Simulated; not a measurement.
# BaTe: crystal structure

BaTe (space group P6₃/mmc, No. 194), with a = 5.881 Å and c = 6.883 Å. This is the relaxed structure, by PBEsol.

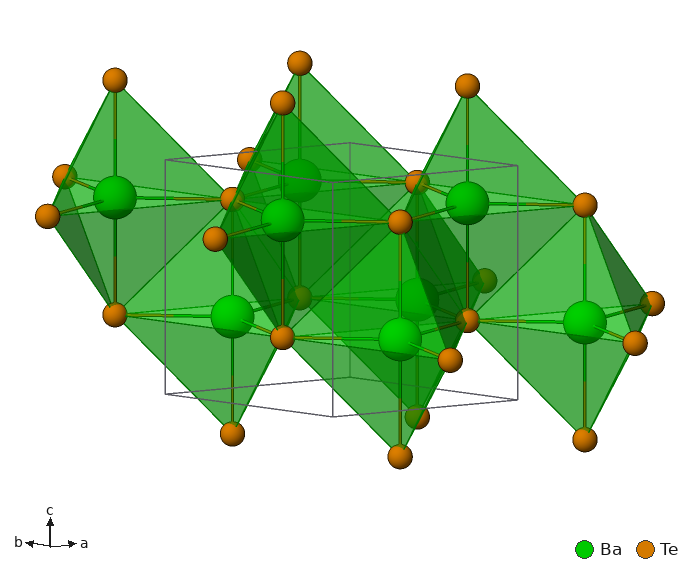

The Ba atoms sit inside the shaded polyhedra. Thin lines mark the conventional cell. Atoms beyond the cell are drawn where they complete the neighbours of those inside.

Around each Ba lie five Te, at the corners of a trigonal bipyramid, 3.40–3.44 Å away. The BaTe₅ trigonal bipyramids share edges and corners with one another. Each Te is bound to five Ba. Taken together, the bonds run through the whole crystal in three dimensions.

The conventional cell holds 2 formula units in 206.1 Å³, which makes a density of 4.27 g/cm³. The structure was constructed for the calculation and doesn't come from an experiment.

Cost of the run (cell relaxation, PBEsol, BaTe, 4 atoms, k-mesh 6×6×4, cutoff 420 eV): 33 s of wall time on 4 threads of Arm Neoverse V2, shared host.
